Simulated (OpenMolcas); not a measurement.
**One shape, several levels: SiO2 (silicon dioxide molecule)**

Wanted: a comparison of 6 runs (HF/STO-3G, B2PLYP/STO-3G, M06-2X/STO-3G, PBE/STO-3G, UPBE/STO-3G, ACPF/STO-3G) of SiO2 (silicon dioxide molecule). 

The calculation is run with OpenMolcas 26.06.

3 further runs of the same task are left out: 1 for a known fault of the program, 1 that didn't finish, 1 set aside as unsound or not needed.

### 1 Starting point

SiO2 has 3 atoms, charge 0, and is taken as a singlet. As SMILES, `O=[Si]=O`. The Si2–O3 distance was set to 3.012 Å, away from the relaxed value. At this shape a bond of the SMILES string is far longer than usual.

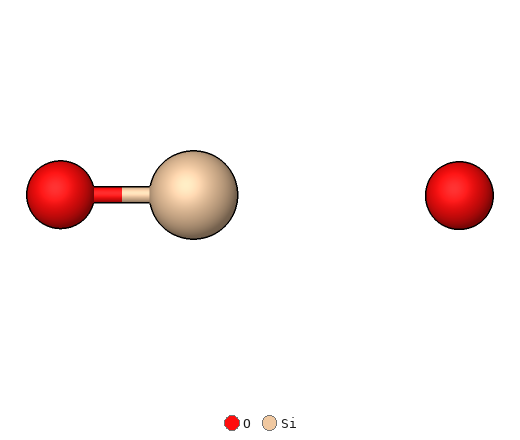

The structure, seen from a chosen angle (oxygen red, silicon light orange).

### 2 A single-point energy at HF/STO-3G (run 1)

File calc.input:

```
>>> EXPORT MOLCAS_PRINT=2

&GATEWAY
 BasLib
 $CurrDir
 Coord
 3
 angstrom
 O        1.395456       2.459221       1.037524
 Si       0.697716       1.229621       0.518764
 O       -0.697730      -1.229610      -0.518760
 Basis
 STO-3G
 Group
 NoSym

&SEWARD

&SCF
 Thresholds
 1e-10 1e-07 1e-07 1e-05
 PrOrbitals
 1 1
```

The basis set STO-3G is read from a file made from the Basis Set Exchange's data (not shown).

The run is started by

```bash
$ export MOLCAS_MEM=1860
$ pymolcas calc.input > calc.log
```

Output:

```text
--- Start Module: gateway ---
[...]
--- Stop Module: gateway /rc=_RC_ALL_IS_WELL_ ---
--- Start Module: seward ---
[...]
      Basis functions           19
--- Stop Module: seward /rc=_RC_ALL_IS_WELL_ ---
--- Start Module: scf ---
[...]
       Convergence after  14 Iterations
[...]
::    Total SCF energy                               -433.0638851695
[...]
      Total spin, S                                     0.0000000000
[...]
      Total electronic charge=   30.000000
      Total            charge=   -0.000000
[...]
      Dipole Moment (debye):
      Origin of the operator (angstrom)=    0.5116    0.9016    0.3804
                   X= -7.4706E-01               Y= -1.3165E+00               Z= -5.5543E-01           Total=  1.6124E+00
      Quadrupole Moment (debye*angstrom):
[...]
--- Stop Module: scf /rc=_RC_ALL_IS_WELL_ ---
[...]
```

It took 1.6 s on 1 thread of Arm Neoverse V1, shared host; peak memory 0.37 GiB.

### 3 The energy at B2PLYP/STO-3G (run 2)

File calc.input:

```
>>> EXPORT MOLCAS_PRINT=2

&GATEWAY
  BasLib=$CurrDir
  Coord
  3
  angstrom
  O        1.395456       2.459221       1.037524
  Si       0.697716       1.229621       0.518764
  O       -0.697730      -1.229610      -0.518760
  Basis=STO-3G
  Group=NoSym

&SEWARD
  GridInput
  Grid=UltraFine
  End of Grid

&SCF
  KSDFT=B2PLYP_SCF
  Thresholds=1e-10 1e-07 1e-07 1e-05
  PrOrbitals=1 1

&MBPT2
  Frozen=7
```

The basis set STO-3G is read from a file made from the Basis Set Exchange's data (not shown).

The run is started by

```bash
$ export MOLCAS_MEM=1860
$ pymolcas calc.input > calc.log
```

Output:

```text
--- Start Module: gateway ---
[...]
--- Stop Module: gateway /rc=_RC_ALL_IS_WELL_ ---
[...]
      Basis functions           19
[...]
--- Start Module: scf ---
[...]
       Convergence after  13 Iterations
[...]
::    Total KS-DFT energy                            -433.8615852883
[...]
      Total spin, S                                     0.0000000000
[...]
      Total electronic charge=   30.000000
      Total            charge=   -0.000000
[...]
      Dipole Moment (debye):
      Origin of the operator (angstrom)=    0.5116    0.9016    0.3804
                   X= -4.2097E-01               Y= -7.4183E-01               Z= -3.1298E-01           Total=  9.0856E-01
      Quadrupole Moment (debye*angstrom):
[...]
--- Stop Module: scf /rc=_RC_ALL_IS_WELL_ ---
[...]
--- Start Module: mbpt2 ---
[...]
 ###    WARNING: MP2 implementation intended for RHF references only         ###
 ###############################################################################
MBPT2 WARNING: Reference function according to RunFile:KS-DFT
I'll assume you know what you're doing and continue
WARNING!
Default frozen orbitals as non valence orbitals is overwritten by user input.
Default values:   4
[...]
       Reference weight ( Cref**2 )         =        0.81487
::    Total MBPT2 energy                             -434.0935865886
[...]
      Total MBPT2 calculations                           0.03      0.04
--- Stop Module: mbpt2 /rc=_RC_ALL_IS_WELL_ ---
[...]
```

Wall time 3.6 s (1 thread of Arm Neoverse V1, shared host); peak memory 0.37 GiB.

Runs 3 to 5 aren't shown in full; the table further down has their settings and results.

### 4 The energy at ACPF/STO-3G (run 6)

File calc.input:

```
&gateway
  baslib=$CurrDir
  coord
  3
  angstrom
  O        1.395456       2.459221       1.037524
  Si       0.697716       1.229621       0.518764
  O       -0.697730      -1.229610      -0.518760
  basis=STO-3G
  group=NoSym

&seward

&scf
  thresholds=1e-10 1e-07 1e-07 1e-05
  prorbitals=1 1

&motra
  frozen=7

&guga
  electrons=16
  spin=1
  inactive=8
  active=0
  ciall=1

&cpf
  acpf
```

The basis set STO-3G is read from a file made from the Basis Set Exchange's data (not shown).

The run is started by

```bash
$ export MOLCAS_MEM=1860
$ pymolcas calc.input > calc.log
```

Output:

```text
--- Start Module: gateway ---
[...]
--- Stop Module: gateway /rc=_RC_ALL_IS_WELL_ ---
[...]
      Basis functions           19
[...]
       Convergence after  14 Iterations
[...]
::    Total SCF energy                               -433.0638851695
[...]
      Total spin, S                                     0.0000000000
[...]
      *** WARNING: Default frozen orbitals is overwritten by user input.
      *** Default values:   4
[...]
--- Start Module: guga ---
[...]
--- Stop Module: guga /rc=_RC_ALL_IS_WELL_ ---
--- Start Module: cpf ---
[...]
      Active orbitals                            0       0
[...]
      Spin quantum number                      0.0
[...]
     FINAL ACPF ENERGY        -433.26144367
     FINAL CORRELATION ENERGY   -0.19755850  REFERENCE ENERGY    -433.06388517
[...]
      Title:  ACPF natural orbitals
[...]
      Total electronic charge=   30.000000
      Total            charge=   -0.000000
[...]
      Dipole Moment (debye):
      Origin of the operator (angstrom)=    0.5116    0.9016    0.3804
                   X= -1.4928E-01               Y= -2.6307E-01               Z= -1.1099E-01           Total=  3.2219E-01
      Quadrupole Moment (debye*angstrom):
[...]
--- Stop Module: cpf /rc=_RC_ALL_IS_WELL_ ---
[...]
```

Run time: 1.8 s. Hardware: 1 thread of Arm Neoverse V1, shared host; peak memory 0.37 GiB.

### 5 All runs side by side

```csv
run,level,frozen core orbitals,integration grid,energy (Eh),dipole moment (D) of the reference,HOMO energy (eV),LUMO energy (eV),wall time
1,HF/STO-3G,–,–,-433.063885,1.61,-7.97,6.52,1.6 s
2,B2PLYP/STO-3G,7,UltraFine,-433.924226,0.91,-6.09,1.80,3.6 s
3,M06-2X/STO-3G,–,UltraFine,-434.224989,0.68,-6.23,1.06,4.5 s
4,PBE/STO-3G,–,UltraFine,-433.877812,3.49,-1.78,-1.54,7.8 s
5,UPBE/STO-3G,–,UltraFine,-433.978118,0.31,-1.37,-0.77,8.1 s
6,ACPF/STO-3G,7,–,-433.261444,1.61,-7.97,6.52,1.8 s
```

### 6 What came out

| quantity | value |
| --- | --- |
| run 6: total energy | -433.26144 Eh |
| run 6: dipole moment (mean-field density) | 1.61 D |
| run 6: HOMO energy (Hartree–Fock orbitals) | -7.97 eV |
| run 6: LUMO energy (Hartree–Fock orbitals) | 6.52 eV |
| run 6: HOMO–LUMO gap (Hartree–Fock orbitals) | 14.48 eV |
| run 6: correlation energy (7 core orbitals frozen) | -197.6 mEh |

In words: Over runs 1, 2, 3, 4, 5 the dipole moment (its size) runs from 0.31 D (UPBE/STO-3G) to 3.49 D (PBE/STO-3G). The two dipoles point in opposite directions. Over runs 1, 2, 3, 4, 5 the HOMO–LUMO gap runs from 0.25 eV (PBE/STO-3G) to 14.48 eV (HF/STO-3G). Exact exchange widens orbital gaps. For B2PLYP the log adds the whole second-order term; the table takes 0.27 of it, as the functional is defined. Totals of different functionals can't be ranked against each other. In runs 1, 2, 3, 4, 5, 6 the basis is minimal, so the values are rough. In runs 1, 2, 3, 4, 6 a closed-shell determinant meets a far-stretched bond, which it describes badly. Spin contamination of the reference: run 5 ⟨S²⟩ = 1.00. Where it is this large, the reference is a mixture of spin states, and values that rest on it are in doubt. All runs together took 28 s, the longest 8.1 s.
